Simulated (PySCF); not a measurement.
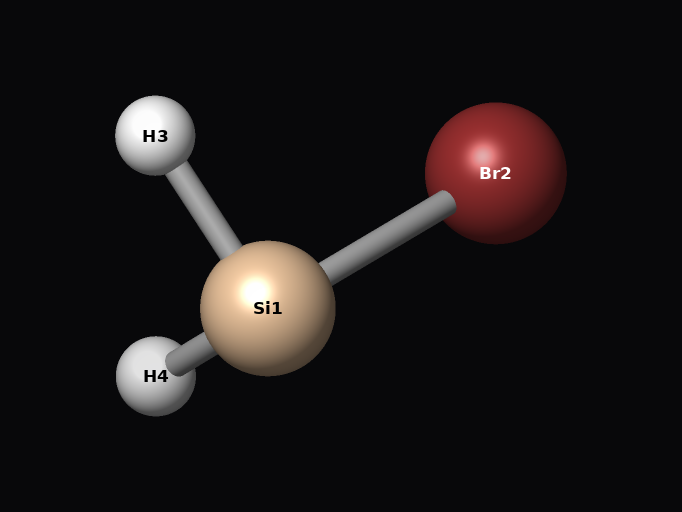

State: charge −1, singlet. Computed geometry: PBE0-D3(BJ)/def2-SVP optimisation. No frequency run is at hand to confirm it as a minimum. Properties computed with B3LYP/pcJ-1 (pcSseg-1 on Br) indirect spin-spin coupling, non-relativistic, gas phase (PySCF 2.14.0). Isotopes: 1H, 29Si.

Give the spin–spin coupling constants of these pairs, with the number of bonds between them: Si1/H4, Si1/H3, H3/H4.

```
   pair  bonds apart  J (Hz)
Si1, H4            1   −54.2
Si1, H3            1   −54.0
 H3, H4            2    −5.6
```

Run time: the PySCF run behind this (4 atoms in its input) took 3.6 s (wall time) on one thread (processor not recorded).
